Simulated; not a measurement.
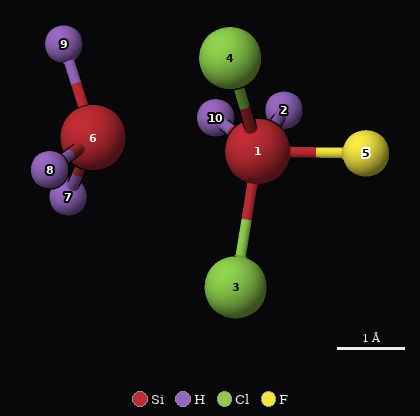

**Figure 1.** The structure as given in the input (ball-and-stick view, seen at an oblique angle; atoms are numbered from 1 in the order of the input). Bond lengths as drawn: Cl–Si 2.06 to 2.07 Å, F–Si 1.62 Å and H–Si 1.49 to 1.71 Å.

Molecular dynamics, with input and output: Si2H5Cl2F (part 1 of 4)

Si2H5Cl2F, computed with RKS CAM-B3LYP/def2-SVP.

It belongs to a series of runs on one base structure; here: dynamics from the highest image of the converged band. Figures and captions count atoms from 1; the log counts them from 0 in places.

### The input
```yaml
crystal:
  periodic: [false, false, false]
  atoms:
    - { symbol: Si, position_ang: [0.135393, 0.175961, -0.002586] }
    - { symbol: H, position_ang: [-0.167595, -0.279294, 1.619784] }
    - { symbol: Cl, position_ang: [1.915843, -0.409649, -0.870296] }
    - { symbol: Cl, position_ang: [-1.17626, 1.53326, -0.835662] }
    - { symbol: F, position_ang: [-0.709061, -1.176579, -0.313846] }
    - { symbol: Si, position_ang: [1.415761, 2.177636, 0.993836] }
    - { symbol: H, position_ang: [2.627756, 1.802714, 1.778588] }
    - { symbol: H, position_ang: [1.818114, 2.836721, -0.274914] }
    - { symbol: H, position_ang: [0.574247, 3.106325, 1.803388] }
    - { symbol: H, position_ang: [0.397904, 0.590008, 1.499707] }
basis:
  gaussian: { orbitals: def2-SVP }
hamiltonian:
  xc: cam_b3lyp
md:
  timestep: 0.5
  n_steps: 200
  ensemble: nve
  temperature: 300.0
  initial_velocities: maxwell_boltzmann
  seed: 6374
```

Launched with:
```bash
dft run input.yaml --threads 4 --pin off --max-ram 5120MiB --backend cpu --events-out ev --progress --plain --runs-dir out
```

### Output
```
Engine: dft, x86_64-unknown-linux-gnu
Functional definition: CAM-B3LYP
  parameter alpha = 0.19
  parameter beta = 0.46
  parameter omega = 0.33/bohr
  parameter ac = 0.81
  exchange = (1 - alpha - beta)*b88_x + beta*b88_x_sr(omega) + alpha*exact_x + beta*exact_x_lr(omega)
  correlation = (1 - ac)*vwn5_c + ac*lyp_c
1111 factors; integrals over basis functions are off by at most 3.7e-4 eV
411 factors; integrals over basis functions are off by at most 5.9e-7 eV
mean field evaluation 1: about -43582.2529 eV, gradient 3.4e1 eV
mean field evaluation 2: about -43581.1344 eV, gradient 4.6e1 eV
mean field evaluation 4: about -43584.5176 eV, gradient 1.4e0 eV
mean field evaluation 8: about -43584.5246 eV, gradient 1.3e-2 eV
mean field -43584.52458728 eV, -1601.7017359305 hartree, gradient 5.8e-5 eV, S^2 0.000000; 0 other end points of the search recorded, 0 dependent functions left out
the calculation of the forces begins
reference -43584.52472157 eV, -1601.7017408658 hartree; 38, 38 occupied and 73, 73 virtual orbitals, 1111 factors
md step     0: t =     0.00 fs  T =   300.0 K  F+E_penalty+E_count = -43584.52458728 eV  E_kin = 0.310224 eV  conserved = -43584.21436328 eV  (25 SCF iters)
these checks for a lower state are left out or cut short: starts, cluster_reference, orbital_swaps, neighbouring_geometries, increment
1111 factors; integrals over basis functions are off by at most 3.7e-4 eV
411 factors; integrals over basis functions are off by at most 5.9e-7 eV
mean field evaluation 16: about -43584.5205 eV, gradient 1.3e-3 eV
mean field -43584.52202386 eV, -1601.7016417267 hartree, gradient 5.0e-5 eV, S^2 0.000000; 0 other end points of the search recorded, 0 dependent functions left out
the calculation of the forces begins
reference -43584.52215825 eV, -1601.7016466657 hartree; 38, 38 occupied and 73, 73 virtual orbitals, 1111 factors
md step     1: t =     0.50 fs  T =   297.5 K  F+E_penalty+E_count = -43584.52202386 eV  E_kin = 0.307679 eV  conserved = -43584.21434504 eV  (26 SCF iters)
[... from here on the SCF iterations and repeated set-up lines of each step are left out, up to the last step ...]
md step     2: t =     1.00 fs  T =   290.7 K  F+E_penalty+E_count = -43584.51488549 eV  E_kin = 0.300578 eV  conserved = -43584.21430713 eV  (26 SCF iters)
md step     3: t =     1.50 fs  T =   279.9 K  F+E_penalty+E_count = -43584.50374567 eV  E_kin = 0.289490 eV  conserved = -43584.21425556 eV  (26 SCF iters)
md step     4: t =     2.00 fs  T =   266.1 K  F+E_penalty+E_count = -43584.48940331 eV  E_kin = 0.275206 eV  conserved = -43584.21419692 eV  (27 SCF iters)
md step     5: t =     2.50 fs  T =   250.1 K  F+E_penalty+E_count = -43584.47278143 eV  E_kin = 0.258645 eV  conserved = -43584.21413664 eV  (27 SCF iters)
md step     6: t =     3.00 fs  T =   232.8 K  F+E_penalty+E_count = -43584.45482894 eV  E_kin = 0.240748 eV  conserved = -43584.21408064 eV  (26 SCF iters)
md step     7: t =     3.50 fs  T =   215.1 K  F+E_penalty+E_count = -43584.43643161 eV  E_kin = 0.222399 eV  conserved = -43584.21403304 eV  (27 SCF iters)
md step     8: t =     4.00 fs  T =   197.6 K  F+E_penalty+E_count = -43584.41834829 eV  E_kin = 0.204352 eV  conserved = -43584.21399584 eV  (27 SCF iters)
md step     9: t =     4.50 fs  T =   181.0 K  F+E_penalty+E_count = -43584.40117548 eV  E_kin = 0.187206 eV  conserved = -43584.21396952 eV  (25 SCF iters)
md step    10: t =     5.00 fs  T =   165.7 K  F+E_penalty+E_count = -43584.38533887 eV  E_kin = 0.171386 eV  conserved = -43584.21395308 eV  (25 SCF iters)
md step    11: t =     5.50 fs  T =   152.0 K  F+E_penalty+E_count = -43584.37110827 eV  E_kin = 0.157164 eV  conserved = -43584.21394449 eV  (25 SCF iters)
md step    12: t =     6.00 fs  T =   139.9 K  F+E_penalty+E_count = -43584.35862929 eV  E_kin = 0.144688 eV  conserved = -43584.21394120 eV  (25 SCF iters)
md step    13: t =     6.50 fs  T =   129.6 K  F+E_penalty+E_count = -43584.34796450 eV  E_kin = 0.134024 eV  conserved = -43584.21394047 eV  (25 SCF iters)
md step    14: t =     7.00 fs  T =   121.1 K  F+E_penalty+E_count = -43584.33913787 eV  E_kin = 0.125199 eV  conserved = -43584.21393924 eV  (25 SCF iters)
md step    15: t =     7.50 fs  T =   114.3 K  F+E_penalty+E_count = -43584.33218052 eV  E_kin = 0.118245 eV  conserved = -43584.21393591 eV  (25 SCF iters)
md step    16: t =     8.00 fs  T =   109.5 K  F+E_penalty+E_count = -43584.32716845 eV  E_kin = 0.113240 eV  conserved = -43584.21392804 eV  (25 SCF iters)
md step    17: t =     8.50 fs  T =   106.7 K  F+E_penalty+E_count = -43584.32425803 eV  E_kin = 0.110344 eV  conserved = -43584.21391433 eV  (25 SCF iters)
md step    18: t =     9.00 fs  T =   106.2 K  F+E_penalty+E_count = -43584.32370989 eV  E_kin = 0.109816 eV  conserved = -43584.21389376 eV  (26 SCF iters)
md step    19: t =     9.50 fs  T =   108.3 K  F+E_penalty+E_count = -43584.32590310 eV  E_kin = 0.112036 eV  conserved = -43584.21386721 eV  (25 SCF iters)
md step    20: t =    10.00 fs  T =   113.6 K  F+E_penalty+E_count = -43584.33133004 eV  E_kin = 0.117495 eV  conserved = -43584.21383475 eV  (26 SCF iters)
md step    21: t =    10.50 fs  T =   122.6 K  F+E_penalty+E_count = -43584.34057986 eV  E_kin = 0.126781 eV  conserved = -43584.21379914 eV  (27 SCF iters)
md step    22: t =    11.00 fs  T =   135.9 K  F+E_penalty+E_count = -43584.35429813 eV  E_kin = 0.140534 eV  conserved = -43584.21376379 eV  (26 SCF iters)
md step    23: t =    11.50 fs  T =   154.1 K  F+E_penalty+E_count = -43584.37313155 eV  E_kin = 0.159399 eV  conserved = -43584.21373278 eV  (26 SCF iters)
md step    24: t =    12.00 fs  T =   177.9 K  F+E_penalty+E_count = -43584.39765907 eV  E_kin = 0.183949 eV  conserved = -43584.21371023 eV  (27 SCF iters)
md step    25: t =    12.50 fs  T =   207.5 K  F+E_penalty+E_count = -43584.42831813 eV  E_kin = 0.214616 eV  conserved = -43584.21370165 eV  (25 SCF iters)
md step    26: t =    13.00 fs  T =   243.3 K  F+E_penalty+E_count = -43584.46532827 eV  E_kin = 0.251618 eV  conserved = -43584.21371055 eV  (25 SCF iters)
md step    27: t =    13.50 fs  T =   285.2 K  F+E_penalty+E_count = -43584.50863250 eV  E_kin = 0.294894 eV  conserved = -43584.21373823 eV  (25 SCF iters)
md step    28: t =    14.00 fs  T =   332.7 K  F+E_penalty+E_count = -43584.55787149 eV  E_kin = 0.344088 eV  conserved = -43584.21378356 eV  (25 SCF iters)
md step    29: t =    14.50 fs  T =   385.4 K  F+E_penalty+E_count = -43584.61240760 eV  E_kin = 0.398566 eV  conserved = -43584.21384121 eV  (25 SCF iters)
md step    30: t =    15.00 fs  T =   442.4 K  F+E_penalty+E_count = -43584.67141303 eV  E_kin = 0.457510 eV  conserved = -43584.21390272 eV  (26 SCF iters)
md step    31: t =    15.50 fs  T =   502.9 K  F+E_penalty+E_count = -43584.73400827 eV  E_kin = 0.520050 eV  conserved = -43584.21395840 eV  (26 SCF iters)
md step    32: t =    16.00 fs  T =   566.1 K  F+E_penalty+E_count = -43584.79941245 eV  E_kin = 0.585411 eV  conserved = -43584.21400144 eV  (26 SCF iters)
md step    33: t =    16.50 fs  T =   631.5 K  F+E_penalty+E_count = -43584.86704647 eV  E_kin = 0.653014 eV  conserved = -43584.21403284 eV  (25 SCF iters)
md step    34: t =    17.00 fs  T =   698.7 K  F+E_penalty+E_count = -43584.93653014 eV  E_kin = 0.722472 eV  conserved = -43584.21405780 eV  (28 SCF iters)
md step    35: t =    17.50 fs  T =   767.3 K  F+E_penalty+E_count = -43585.00757343 eV  E_kin = 0.793482 eV  conserved = -43584.21409125 eV  (28 SCF iters)
md step    36: t =    18.00 fs  T =   837.1 K  F+E_penalty+E_count = -43585.07976988 eV  E_kin = 0.865625 eV  conserved = -43584.21414507 eV  (28 SCF iters)
md step    37: t =    18.50 fs  T =   907.3 K  F+E_penalty+E_count = -43585.15240237 eV  E_kin = 0.938178 eV  conserved = -43584.21422434 eV  (28 SCF iters)
md step    38: t =    19.00 fs  T =   976.7 K  F+E_penalty+E_count = -43585.22435658 eV  E_kin = 1.010036 eV  conserved = -43584.21432087 eV  (27 SCF iters)
md step    39: t =    19.50 fs  T =  1044.2 K  F+E_penalty+E_count = -43585.29423691 eV  E_kin = 1.079824 eV  conserved = -43584.21441249 eV  (27 SCF iters)
md step    40: t =    20.00 fs  T =  1108.4 K  F+E_penalty+E_count = -43585.36069361 eV  E_kin = 1.146222 eV  conserved = -43584.21447161 eV  (27 SCF iters)
md step    41: t =    20.50 fs  T =  1168.5 K  F+E_penalty+E_count = -43585.42283250 eV  E_kin = 1.208352 eV  conserved = -43584.21448028 eV  (26 SCF iters)
md step    42: t =    21.00 fs  T =  1224.3 K  F+E_penalty+E_count = -43585.48046627 eV  E_kin = 1.266019 eV  conserved = -43584.21444715 eV  (26 SCF iters)
md step    43: t =    21.50 fs  T =  1276.1 K  F+E_penalty+E_count = -43585.53398244 eV  E_kin = 1.319577 eV  conserved = -43584.21440567 eV  (26 SCF iters)
md step    44: t =    22.00 fs  T =  1324.3 K  F+E_penalty+E_count = -43585.58386031 eV  E_kin = 1.369468 eV  conserved = -43584.21439182 eV  (28 SCF iters)
md step    45: t =    22.50 fs  T =  1369.1 K  F+E_penalty+E_count = -43585.63017848 eV  E_kin = 1.415767 eV  conserved = -43584.21441193 eV  (27 SCF iters)
md step    46: t =    23.00 fs  T =  1410.0 K  F+E_penalty+E_count = -43585.67253781 eV  E_kin = 1.458099 eV  conserved = -43584.21443848 eV  (27 SCF iters)
md step    47: t =    23.50 fs  T =  1446.7 K  F+E_penalty+E_count = -43585.71047876 eV  E_kin = 1.496046 eV  conserved = -43584.21443274 eV  (27 SCF iters)
md step    48: t =    24.00 fs  T =  1479.3 K  F+E_penalty+E_count = -43585.74405597 eV  E_kin = 1.529680 eV  conserved = -43584.21437556 eV  (28 SCF iters)
md step    49: t =    24.50 fs  T =  1508.4 K  F+E_penalty+E_count = -43585.77412204 eV  E_kin = 1.559843 eV  conserved = -43584.21427876 eV  (27 SCF iters)
md step    50: t =    25.00 fs  T =  1535.6 K  F+E_penalty+E_count = -43585.80213973 eV  E_kin = 1.587964 eV  conserved = -43584.21417525 eV  (27 SCF iters)
md step    51: t =    25.50 fs  T =  1562.3 K  F+E_penalty+E_count = -43585.82966749 eV  E_kin = 1.615568 eV  conserved = -43584.21409943 eV  (28 SCF iters)
md step    52: t =    26.00 fs  T =  1589.6 K  F+E_penalty+E_count = -43585.85781575 eV  E_kin = 1.643745 eV  conserved = -43584.21407093 eV  (27 SCF iters)
md step    53: t =    26.50 fs  T =  1617.7 K  F+E_penalty+E_count = -43585.88693192 eV  E_kin = 1.672845 eV  conserved = -43584.21408708 eV  (27 SCF iters)
md step    54: t =    27.00 fs  T =  1646.4 K  F+E_penalty+E_count = -43585.91664035 eV  E_kin = 1.702516 eV  conserved = -43584.21412434 eV  (28 SCF iters)
md step    55: t =    27.50 fs  T =  1675.0 K  F+E_penalty+E_count = -43585.94621308 eV  E_kin = 1.732064 eV  conserved = -43584.21414901 eV  (28 SCF iters)
md step    56: t =    28.00 fs  T =  1702.9 K  F+E_penalty+E_count = -43585.97509984 eV  E_kin = 1.760965 eV  conserved = -43584.21413519 eV  (28 SCF iters)
md step    57: t =    28.50 fs  T =  1730.3 K  F+E_penalty+E_count = -43586.00332704 eV  E_kin = 1.789242 eV  conserved = -43584.21408545 eV  (27 SCF iters)
md step    58: t =    29.00 fs  T =  1757.5 K  F+E_penalty+E_count = -43586.03147640 eV  E_kin = 1.817445 eV  conserved = -43584.21403138 eV  (26 SCF iters)
md step    59: t =    29.50 fs  T =  1785.4 K  F+E_penalty+E_count = -43586.06022665 eV  E_kin = 1.846214 eV  conserved = -43584.21401275 eV  (28 SCF iters)
md step    60: t =    30.00 fs  T =  1813.9 K  F+E_penalty+E_count = -43586.08977974 eV  E_kin = 1.875733 eV  conserved = -43584.21404640 eV  (28 SCF iters)
md step    61: t =    30.50 fs  T =  1842.7 K  F+E_penalty+E_count = -43586.11962910 eV  E_kin = 1.905520 eV  conserved = -43584.21410860 eV  (28 SCF iters)
md step    62: t =    31.00 fs  T =  1871.0 K  F+E_penalty+E_count = -43586.14889634 eV  E_kin = 1.934740 eV  conserved = -43584.21415593 eV  (27 SCF iters)
md step    63: t =    31.50 fs  T =  1898.1 K  F+E_penalty+E_count = -43586.17696235 eV  E_kin = 1.962804 eV  conserved = -43584.21415864 eV  (28 SCF iters)
md step    64: t =    32.00 fs  T =  1924.2 K  F+E_penalty+E_count = -43586.20389279 eV  E_kin = 1.989772 eV  conserved = -43584.21412041 eV  (28 SCF iters)
md step    65: t =    32.50 fs  T =  1949.9 K  F+E_penalty+E_count = -43586.23037385 eV  E_kin = 2.016304 eV  conserved = -43584.21406949 eV  (25 SCF iters)
md step    66: t =    33.00 fs  T =  1975.9 K  F+E_penalty+E_count = -43586.25726692 eV  E_kin = 2.043228 eV  conserved = -43584.21403920 eV  (25 SCF iters)
md step    67: t =    33.50 fs  T =  2002.8 K  F+E_penalty+E_count = -43586.28507869 eV  E_kin = 2.071028 eV  conserved = -43584.21405040 eV  (25 SCF iters)
md step    68: t =    34.00 fs  T =  2030.3 K  F+E_penalty+E_count = -43586.31362231 eV  E_kin = 2.099519 eV  conserved = -43584.21410312 eV  (25 SCF iters)
md step    69: t =    34.50 fs  T =  2057.7 K  F+E_penalty+E_count = -43586.34201271 eV  E_kin = 2.127836 eV  conserved = -43584.21417657 eV  (25 SCF iters)
md step    70: t =    35.00 fs  T =  2083.7 K  F+E_penalty+E_count = -43586.36899865 eV  E_kin = 2.154761 eV  conserved = -43584.21423740 eV  (32 SCF iters)
md step    71: t =    35.50 fs  T =  2107.4 K  F+E_penalty+E_count = -43586.39349620 eV  E_kin = 2.179241 eV  conserved = -43584.21425544 eV  (31 SCF iters)
md step    72: t =    36.00 fs  T =  2128.3 K  F+E_penalty+E_count = -43586.41506352 eV  E_kin = 2.200840 eV  conserved = -43584.21422376 eV  (32 SCF iters)
md step    73: t =    36.50 fs  T =  2146.7 K  F+E_penalty+E_count = -43586.43401599 eV  E_kin = 2.219847 eV  conserved = -43584.21416943 eV  (31 SCF iters)
md step    74: t =    37.00 fs  T =  2163.2 K  F+E_penalty+E_count = -43586.45104824 eV  E_kin = 2.236913 eV  conserved = -43584.21413556 eV  (32 SCF iters)
md step    75: t =    37.50 fs  T =  2178.2 K  F+E_penalty+E_count = -43586.46660862 eV  E_kin = 2.252458 eV  conserved = -43584.21415069 eV  (31 SCF iters)
md step    76: t =    38.00 fs  T =  2191.6 K  F+E_penalty+E_count = -43586.48050137 eV  E_kin = 2.266299 eV  conserved = -43584.21420195 eV  (31 SCF iters)
md step    77: t =    38.50 fs  T =  2202.7 K  F+E_penalty+E_count = -43586.49205751 eV  E_kin = 2.277808 eV  conserved = -43584.21424953 eV  (26 SCF iters)
md step    78: t =    39.00 fs  T =  2211.1 K  F+E_penalty+E_count = -43586.50071140 eV  E_kin = 2.286454 eV  conserved = -43584.21425769 eV  (31 SCF iters)
md step    79: t =    39.50 fs  T =  2216.8 K  F+E_penalty+E_count = -43586.50651727 eV  E_kin = 2.292298 eV  conserved = -43584.21421882 eV  (31 SCF iters)
md step    80: t =    40.00 fs  T =  2220.4 K  F+E_penalty+E_count = -43586.51023914 eV  E_kin = 2.296084 eV  conserved = -43584.21415493 eV  (30 SCF iters)
md step    81: t =    40.50 fs  T =  2223.1 K  F+E_penalty+E_count = -43586.51299625 eV  E_kin = 2.298897 eV  conserved = -43584.21409915 eV  (24 SCF iters)
md step    82: t =    41.00 fs  T =  2225.8 K  F+E_penalty+E_count = -43586.51572594 eV  E_kin = 2.301646 eV  conserved = -43584.21407981 eV  (25 SCF iters)
md step    83: t =    41.50 fs  T =  2228.7 K  F+E_penalty+E_count = -43586.51875012 eV  E_kin = 2.304646 eV  conserved = -43584.21410411 eV  (31 SCF iters)
md step    84: t =    42.00 fs  T =  2231.5 K  F+E_penalty+E_count = -43586.52165554 eV  E_kin = 2.307498 eV  conserved = -43584.21415709 eV  (31 SCF iters)
md step    85: t =    42.50 fs  T =  2233.2 K  F+E_penalty+E_count = -43586.52353309 eV  E_kin = 2.309326 eV  conserved = -43584.21420675 eV  (31 SCF iters)
md step    86: t =    43.00 fs  T =  2233.2 K  F+E_penalty+E_count = -43586.52348381 eV  E_kin = 2.309264 eV  conserved = -43584.21421965 eV  (30 SCF iters)
md step    87: t =    43.50 fs  T =  2230.9 K  F+E_penalty+E_count = -43586.52115182 eV  E_kin = 2.306972 eV  conserved = -43584.21417997 eV  (31 SCF iters)
md step    88: t =    44.00 fs  T =  2227.0 K  F+E_penalty+E_count = -43586.51697912 eV  E_kin = 2.302874 eV  conserved = -43584.21410489 eV  (25 SCF iters)
md step    89: t =    44.50 fs  T =  2222.2 K  F+E_penalty+E_count = -43586.51197246 eV  E_kin = 2.297936 eV  conserved = -43584.21403620 eV  (24 SCF iters)
md step    90: t =    45.00 fs  T =  2217.5 K  F+E_penalty+E_count = -43586.50710140 eV  E_kin = 2.293090 eV  conserved = -43584.21401117 eV  (31 SCF iters)
md step    91: t =    45.50 fs  T =  2213.3 K  F+E_penalty+E_count = -43586.50276203 eV  E_kin = 2.288730 eV  conserved = -43584.21403230 eV  (31 SCF iters)
md step    92: t =    46.00 fs  T =  2209.4 K  F+E_penalty+E_count = -43586.49873408 eV  E_kin = 2.284666 eV  conserved = -43584.21406770 eV  (31 SCF iters)
md step    93: t =    46.50 fs  T =  2205.4 K  F+E_penalty+E_count = -43586.49463852 eV  E_kin = 2.280560 eV  conserved = -43584.21407839 eV  (30 SCF iters)
md step    94: t =    47.00 fs  T =  2201.4 K  F+E_penalty+E_count = -43586.49049250 eV  E_kin = 2.276444 eV  conserved = -43584.21404849 eV  (31 SCF iters)
md step    95: t =    47.50 fs  T =  2198.0 K  F+E_penalty+E_count = -43586.48692591 eV  E_kin = 2.272934 eV  conserved = -43584.21399223 eV  (26 SCF iters)
md step    96: t =    48.00 fs  T =  2196.2 K  F+E_penalty+E_count = -43586.48494222 eV  E_kin = 2.271000 eV  conserved = -43584.21394185 eV  (31 SCF iters)
md step    97: t =    48.50 fs  T =  2196.6 K  F+E_penalty+E_count = -43586.48541452 eV  E_kin = 2.271489 eV  conserved = -43584.21392589 eV  (30 SCF iters)
md step    98: t =    49.00 fs  T =  2199.7 K  F+E_penalty+E_count = -43586.48862566 eV  E_kin = 2.274669 eV  conserved = -43584.21395651 eV  (31 SCF iters)
md step    99: t =    49.50 fs  T =  2204.9 K  F+E_penalty+E_count = -43586.49407386 eV  E_kin = 2.280050 eV  conserved = -43584.21402346 eV  (30 SCF iters)
md step   100: t =    50.00 fs  T =  2211.2 K  F+E_penalty+E_count = -43586.50063772 eV  E_kin = 2.286540 eV  conserved = -43584.21409763 eV  (29 SCF iters)
md step   101: t =    50.50 fs  T =  2217.3 K  F+E_penalty+E_count = -43586.50704106 eV  E_kin = 2.292898 eV  conserved = -43584.21414346 eV  (30 SCF iters)
md step   102: t =    51.00 fs  T =  2222.5 K  F+E_penalty+E_count = -43586.51241293 eV  E_kin = 2.298273 eV  conserved = -43584.21413954 eV  (30 SCF iters)
md step   103: t =    51.50 fs  T =  2226.7 K  F+E_penalty+E_count = -43586.51663873 eV  E_kin = 2.302545 eV  conserved = -43584.21409409 eV  (30 SCF iters)
md step   104: t =    52.00 fs  T =  2230.2 K  F+E_penalty+E_count = -43586.52025653 eV  E_kin = 2.306212 eV  conserved = -43584.21404469 eV  (30 SCF iters)
md step   105: t =    52.50 fs  T =  2233.8 K  F+E_penalty+E_count = -43586.52391657 eV  E_kin = 2.309883 eV  conserved = -43584.21403316 eV  (30 SCF iters)
md step   106: t =    53.00 fs  T =  2237.5 K  F+E_penalty+E_count = -43586.52778091 eV  E_kin = 2.313709 eV  conserved = -43584.21407194 eV  (30 SCF iters)
```

Run time: the CAM-B3LYP/def2-SVP dynamics run behind this (10 atoms in its input) took 3.7 min on 4 threads of Intel Xeon 6975P-C (Granite Rapids), with a peak memory of 0.35 GiB. The host was shared, so the time is rough. The program was a development build.
